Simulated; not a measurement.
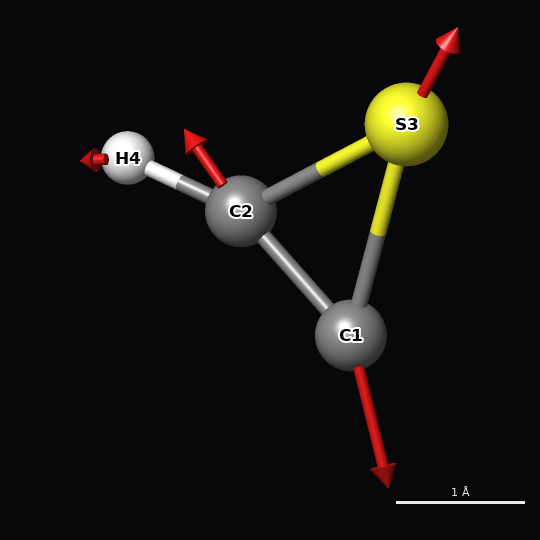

Arrows show the forces on the atoms, 0.5 Å of arrow for 1 eV/Å; forces under a tenth of the largest aren't drawn. The species is neutral and a spin doublet. Level of theory: UHF-CCSD(T) (frozen core)/def2-TZVPP.

**On which atom is the force largest, and how large is it?**

On C1: 1.98 eV/Å.

List the force components in the frame of the picture (x right, y up, z towards the viewer), in eV/Å.

```csv
atom,Fx,Fy,Fz
C1,0.47,−1.92,−0.20
C2,−0.61,0.89,−0.17
S3,0.56,1.06,0.58
H4,−0.42,−0.03,−0.22
```

Run time: the CCSD(T)/def2-TZVPP run behind this (4 atoms in its input) took 37 s of wall time on 4 threads (processor not recorded). The program was a development build.
